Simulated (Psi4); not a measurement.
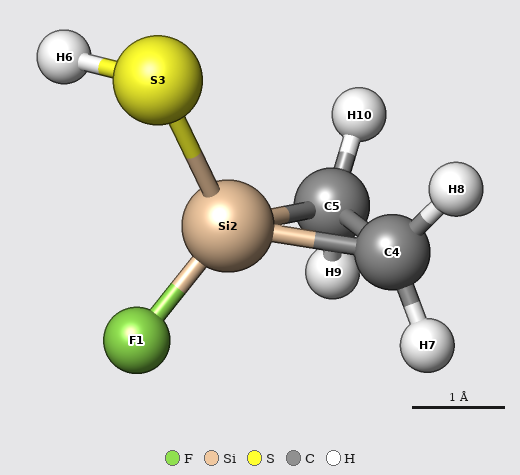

Figure 1. The structure (ball-and-stick view, seen at a tilt; atoms are numbered from 1 in the order of the input). Bond lengths as drawn: C–C 1.59 Å, C–H 1.08 to 1.09 Å, C–Si 1.81 to 1.82 Å, F–Si 1.59 Å, H–S 1.35 Å and S–Si 2.10 Å.

## C₂H₅FSSi: energy and gradient calculation

C₂H₅FSSi, computed with PBE0/cc-pVDZ, RKS (Psi4 1.11).

The geometry comes from this level: PBE0-D4/def2-TZVP.

### Input file (input.dat)
```
memory 1600 mb

molecule {
  0 1
  F     -1.064600    -0.948600     1.695800
  Si     0.019400    -0.446800     0.640400
  S      1.980200    -0.925800     1.235500
  C     -0.398400    -0.421600    -1.124400
  C     -0.400600     0.986000    -0.393300
  H      1.971300    -0.107200     2.303100
  H     -1.376100    -0.764700    -1.449800
  H      0.362300    -0.556700    -1.886300
  H     -1.377500     1.451900    -0.303900
  H      0.367200     1.682100    -0.714300
  symmetry c1
}

set basis cc-pVDZ
set scf_type df
set level_shift 0.5

result, w = gradient('pbe0', return_wfn=True)
```

Hardware: 1 thread of Intel Xeon @ 2.50GHz (Skylake/Cascade Lake), 16 GiB of memory available, shared host.

Launch command:
```bash
psi4 -i input.dat -o output.dat -n 1
```

### The program's output
```
Psi4 1.11 release

gradient() will perform analytic gradient computation.

   => Loading Basis Set <=

    Name: CC-PVDZ
    Role: ORBITAL
    Keyword: BASIS

         ---------------------------------------------------------
                                   SCF
                              RKS Reference
                        1 Threads,   1525 MiB Core
         ---------------------------------------------------------

  ==> Geometry <==

    Molecular point group: c1
    Full point group: C1

    Geometry (in Angstrom), charge = 0, multiplicity = 1:

       Center              X                  Y                   Z               Mass
    ------------   -----------------  -----------------  -----------------  -----------------
         F           -1.379333104158    -0.470483177505     1.053536917615    18.998403162730
         SI          -0.295333104158     0.031316822495    -0.001863082385    27.976926534650
         S            1.665466895842    -0.447683177505     0.593236917615    31.972071174400
         C           -0.713133104158     0.056516822495    -1.766663082385    12.000000000000
         C           -0.715333104158     1.464116822495    -1.035563082385    12.000000000000
         H            1.656566895842     0.370916822495     1.660836917615     1.007825032230
         H           -1.690833104158    -0.286583177505    -2.092063082385     1.007825032230
         H            0.047566895842    -0.078583177505    -2.528563082385     1.007825032230
         H           -1.692233104158     1.930016822495    -0.946163082385     1.007825032230
         H            0.052466895842     2.160216822495    -1.356563082385     1.007825032230

  Running in c1 symmetry.

  Rotational constants: A =      0.15150  B =      0.08274  C =      0.06258 [cm^-1]
  Rotational constants: A =   4541.94522  B =   2480.43310  C =   1876.18423 [MHz]
  Nuclear repulsion =  290.173583710783191

  Charge       = 0
  Multiplicity = 1
  Electrons    = 56
  Nalpha       = 28
  Nbeta        = 28

  ==> Algorithm <==

  SCF Algorithm Type is DF.
  DIIS enabled.
  MOM disabled.
  Fractional occupation disabled.
  Guess Type is SAD.
  Energy threshold   = 1.00e-08
  Density threshold  = 1.00e-08
  Integral threshold = 1.00e-12

  ==> Primary Basis <==

  Basis Set: CC-PVDZ
    Blend: CC-PVDZ
    Number of shells: 49
    Number of basis functions: 103
    Number of Cartesian functions: 108
    Spherical Harmonics?: true
    Max angular momentum: 2

  ==> DFT Potential <==

   => LibXC <=

    Version 7.1.2

   => Composite Functional: PBE0 <=

    PBE0 Hyb-GGA Exchange-Correlation Functional

    Deriv               =              1
    GGA                 =           TRUE
    Meta                =          FALSE

    Exchange Hybrid     =           TRUE
    MP2 Hybrid          =          FALSE

   => Exchange Functionals <=

    0.7500   Perdew, Burke & Ernzerhof

   => Exact (HF) Exchange <=

    0.2500               HF

   => Correlation Functionals <=

    1.0000   Perdew, Burke & Ernzerhof

   => LibXC Density Thresholds  <==

    XC_HYB_GGA_XC_PBEH:  1.00E-15

   => Molecular Quadrature <=

    Radial Scheme          =       TREUTLER
    Pruning Scheme         =           NONE
    Nuclear Scheme         =       TREUTLER

    Blocking Scheme        =         OCTREE
    BS radius alpha        =              1
    Pruning alpha          =              1
    Radial Points          =             75
    Spherical Points       =            302
    Total Points           =         213981
    Total Blocks           =           1666
    Max Points             =            256
    Max Functions          =            103
    Weights Tolerance      =       1.00E-15

   => Loading Basis Set <=

    Name: (CC-PVDZ AUX)
    Role: JKFIT
    Keyword: DF_BASIS_SCF

  ==> Integral Setup <==

  DFHelper Memory: AOs need 0.047 GiB; user supplied 0.592 GiB.
  SCF_SUBTYPE=INCORE selected. In-core MEM_DF algorithm will be used.
  Using in-core AOs.

  ==> MemDFJK: Density-Fitted J/K Matrices <==

    J tasked:                   Yes
    K tasked:                   Yes
    wK tasked:                   No
    Memory [MiB]:               606
    Algorithm:                 Core
    Schwarz Cutoff:           1E-12
    Mask sparsity (%):       0.1885
    Fitting Condition:        1E-10

   => Auxiliary Basis Set <=

  Basis Set: (CC-PVDZ AUX)
    Blend: CC-PVDZ-JKFIT
    Number of shells: 189
    Number of basis functions: 549
    Number of Cartesian functions: 628
    Spherical Harmonics?: true
    Max angular momentum: 3

  Cached 100.0% of DFT collocation blocks in 0.525 [GiB].

  Minimum eigenvalue in the overlap matrix is 7.1198135253E-03.
  Reciprocal condition number of the overlap matrix is 1.2777794090E-03.
    Using symmetric orthogonalization.

  ==> Pre-Iterations <==

  SCF Guess: Superposition of Atomic Densities via on-the-fly atomic UHF (no occupation information).

   -------------------------
    Irrep   Nso     Nmo
   -------------------------
     A        103     103
   -------------------------
    Total     103     103
   -------------------------

  ==> Iterations <==

                           Total Energy        Delta E     RMS |[F,P]|

   @DF-RKS iter SAD:  -866.07359289103056   -8.66074e+02   0.00000e+00
   @DF-RKS iter   1:  -866.00978615527367    6.38067e-02   7.69890e-03 DIIS/ADIIS
   @DF-RKS iter   2:  -865.74912789358405    2.60658e-01   9.77171e-03 DIIS/ADIIS
   @DF-RKS iter   3:  -866.33865723613371   -5.89529e-01   1.07941e-03 DIIS/ADIIS
   @DF-RKS iter   4:  -866.34519332221362   -6.53609e-03   4.87471e-04 DIIS/ADIIS
   @DF-RKS iter   5:  -866.34609618010063   -9.02858e-04   1.60523e-04 DIIS/ADIIS
   @DF-RKS iter   6:  -866.34620005168642   -1.03872e-04   2.72928e-05 DIIS
   @DF-RKS iter   7:  -866.34620376530324   -3.71362e-06   6.27405e-06 DIIS
   @DF-RKS iter   8:  -866.34620404353120   -2.78228e-07   1.13096e-06 DIIS
   @DF-RKS iter   9:  -866.34620405135195   -7.82074e-09   4.07695e-07 DIIS
   @DF-RKS iter  10:  -866.34620405228259   -9.30640e-10   1.09789e-07 DIIS
   @DF-RKS iter  11:  -866.34620405235239   -6.98037e-11   1.74576e-08 DIIS
   @DF-RKS iter  12:  -866.34620405235637   -3.97904e-12   7.65831e-09 DIIS
  Energy and wave function converged.

  ==> Post-Iterations <==

   Electrons on quadrature grid:
      Ntotal   =   55.9999993507 ; deviation = -6.493e-07

    Orbital Energies [Eh]
    ---------------------

    Doubly Occupied:

       1A    -89.048560     2A    -66.320619     3A    -24.778199
       4A    -10.236111     5A    -10.235837     6A     -8.019421
       7A     -5.955691     8A     -5.952833     9A     -5.947418
      10A     -5.387139    11A     -3.723492    12A     -3.721203
      13A     -3.718630    14A     -1.224569    15A     -0.810174
      16A     -0.765111    17A     -0.621336    18A     -0.551776
      19A     -0.489343    20A     -0.478992    21A     -0.458446
      22A     -0.448811    23A     -0.436517    24A     -0.383005
      25A     -0.376753    26A     -0.315365    27A     -0.293415
      28A     -0.261107

    Virtual:

      29A      0.019407    30A      0.022403    31A      0.051679
      32A      0.065457    33A      0.084862    34A      0.127748
      35A      0.129239    36A      0.187725    37A      0.191690
      38A      0.199289    39A      0.267473    40A      0.312310
      41A      0.332493    42A      0.348648    43A      0.358188
      44A      0.388171    45A      0.421120    46A      0.438217
      47A      0.461713    48A      0.480561    49A      0.520403
      50A      0.540262    51A      0.549639    52A      0.576561
      53A      0.580408    54A      0.624154    55A      0.644997
      56A      0.654726    57A      0.662096    58A      0.685757
      59A      0.690975    60A      0.696526    61A      0.705638
      62A      0.780863    63A      0.807124    64A      0.856264
      65A      0.901699    66A      0.995685    67A      1.037059
      68A      1.108716    69A      1.175560    70A      1.183981
      71A      1.216413    72A      1.300835    73A      1.311641
      74A      1.403720    75A      1.432389    76A      1.438968
      77A      1.487640    78A      1.518210    79A      1.527698
      80A      1.587124    81A      1.593517    82A      1.629651
      83A      1.634331    84A      1.654287    85A      1.820697
      86A      1.848570    87A      1.868473    88A      1.872050
      89A      1.951006    90A      2.051851    91A      2.077349
      92A      2.171354    93A      2.256432    94A      2.300334
      95A      2.442097    96A      2.461604    97A      2.526708
      98A      2.636986    99A      3.579167   100A      3.579857
     101A      3.650317   102A      3.678873   103A      3.890379

    Final Occupation by Irrep:
              A
    DOCC [    28 ]
    NA   [    28 ]
    NB   [    28 ]

  @DF-RKS Final Energy:  -866.34620405235637

   => Energetics <=

    Nuclear Repulsion Energy =            290.1735837107831912
    One-Electron Energy =               -1773.8391329297237462
    Two-Electron Energy =                 669.8629189680259515
    DFT Exchange-Correlation Energy =     -52.5435738014415961
    Empirical Dispersion Energy =           0.0000000000000000
    VV10 Nonlocal Energy =                  0.0000000000000000
    Total Energy =                       -866.3462040523563701

Computation Completed

Properties will be evaluated at   0.000000,   0.000000,   0.000000 [a0]

Properties computed using the SCF density matrix

 Multipole Moments:

 ------------------------------------------------------------------------------------
     Multipole            Electronic (a.u.)      Nuclear  (a.u.)        Total (a.u.)
 ------------------------------------------------------------------------------------

 L = 1.  Multiply by 2.5417464519 to convert [e a0] to [Debye]
 Dipole X            :          0.3123073           -0.1860508            0.1262565
 Dipole Y            :         -3.8071722            4.2725613            0.4653890
 Dipole Z            :          5.7480481           -5.9116919           -0.1636437
 Magnitude           :                                                    0.5092219

 ------------------------------------------------------------------------------------

	total time  =         12 seconds =       0.20 minutes

         ------------------------------------------------------------
                                   SCF GRAD
         ------------------------------------------------------------

  ==> Geometry <==

    Molecular point group: c1
    Full point group: C1

    Geometry (in Angstrom), charge = 0, multiplicity = 1:

       Center              X                  Y                   Z               Mass
    ------------   -----------------  -----------------  -----------------  -----------------
         F           -1.379333104158    -0.470483177505     1.053536917615    18.998403162730
         SI          -0.295333104158     0.031316822495    -0.001863082385    27.976926534650
         S            1.665466895842    -0.447683177505     0.593236917615    31.972071174400
         C           -0.713133104158     0.056516822495    -1.766663082385    12.000000000000
         C           -0.715333104158     1.464116822495    -1.035563082385    12.000000000000
         H            1.656566895842     0.370916822495     1.660836917615     1.007825032230
         H           -1.690833104158    -0.286583177505    -2.092063082385     1.007825032230
         H            0.047566895842    -0.078583177505    -2.528563082385     1.007825032230
         H           -1.692233104158     1.930016822495    -0.946163082385     1.007825032230
         H            0.052466895842     2.160216822495    -1.356563082385     1.007825032230

  Nuclear repulsion =  290.173583710783191

  ==> Basis Set <==

  Basis Set: CC-PVDZ
    Blend: CC-PVDZ
    Number of shells: 49
    Number of basis functions: 103
    Number of Cartesian functions: 108
    Spherical Harmonics?: true
    Max angular momentum: 2

  ==> DFJKGrad: Density-Fitted SCF Gradients <==

    Gradient:                    1
    J tasked:                  Yes
    K tasked:                  Yes
    wK tasked:                  No
    Integrals threads:           1
    Memory [MiB]:             1144
    Schwarz Cutoff:          1E-12
    Fitting Condition:       1E-10

   => Auxiliary Basis Set <=

  Basis Set: (CC-PVDZ AUX)
    Blend: CC-PVDZ-JKFIT
    Number of shells: 189
    Number of basis functions: 549
    Number of Cartesian functions: 628
    Spherical Harmonics?: true
    Max angular momentum: 3

  ==> DFT Potential <==

   => LibXC <=

    Version 7.1.2

   => Composite Functional: PBE0 <=

    PBE0 Hyb-GGA Exchange-Correlation Functional

    Deriv               =              1
    GGA                 =           TRUE
    Meta                =          FALSE

    Exchange Hybrid     =           TRUE
    MP2 Hybrid          =          FALSE

   => Exchange Functionals <=

    0.7500   Perdew, Burke & Ernzerhof

   => Exact (HF) Exchange <=

    0.2500               HF

   => Correlation Functionals <=

    1.0000   Perdew, Burke & Ernzerhof

   => LibXC Density Thresholds  <==

    XC_HYB_GGA_XC_PBEH:  1.00E-15

   => Molecular Quadrature <=

    Radial Scheme          =       TREUTLER
    Pruning Scheme         =           NONE
    Nuclear Scheme         =       TREUTLER

    Blocking Scheme        =         OCTREE
    BS radius alpha        =              1
    Pruning alpha          =              1
    Radial Points          =             75
    Spherical Points       =            302
    Total Points           =         213981
    Total Blocks           =           1666
    Max Points             =            256
    Max Functions          =            103
    Weights Tolerance      =       1.00E-15

  -Total Gradient:
     Atom            X                  Y                   Z
    ------   -----------------  -----------------  -----------------
       1        0.024796814373     0.011400492845    -0.023597047324
       2       -0.022096593579    -0.006490315083     0.014326100237
       3       -0.006085205405     0.005206850323     0.002666725816
       4        0.000992830985    -0.004212243295     0.000987650863
       5        0.000903558973     0.001518411388     0.004045200273
       6       -0.000329645003    -0.003772993110    -0.004915825247
       7        0.005809492820     0.002237804012     0.001522394255
       8       -0.004867940862     0.001009844858     0.004314712063
       9        0.005860642229    -0.002623335079    -0.000964751076
      10       -0.004886597155    -0.004146924290     0.001660354756

	total time  =          5 seconds =       0.08 minutes

    Psi4 run time: 0:00:16.53
```

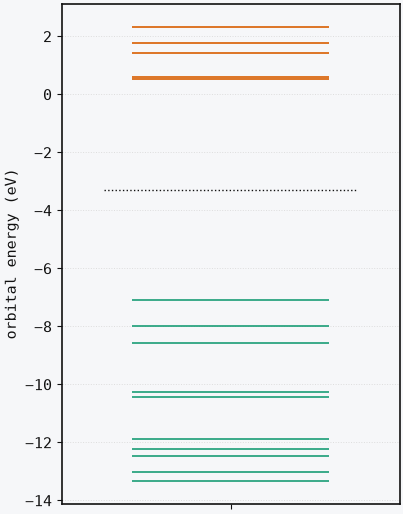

Figure 2. Orbital energies near the frontier; the dotted line parts filled from empty levels, and levels within 0.02 eV of each other stand side by side. Highest filled −7.11 eV, lowest empty 0.53 eV, 7.64 eV apart.

### Results in brief

- outcome: converged
- total energy: −866.346204 hartree
- basis functions: 103
- largest force: 1.855 eV/Å
- HOMO: −7.11 eV
- LUMO: 0.53 eV
- dipole moment: 1.29 D
- wall time: 18 s
- peak memory: 0.83 GiB
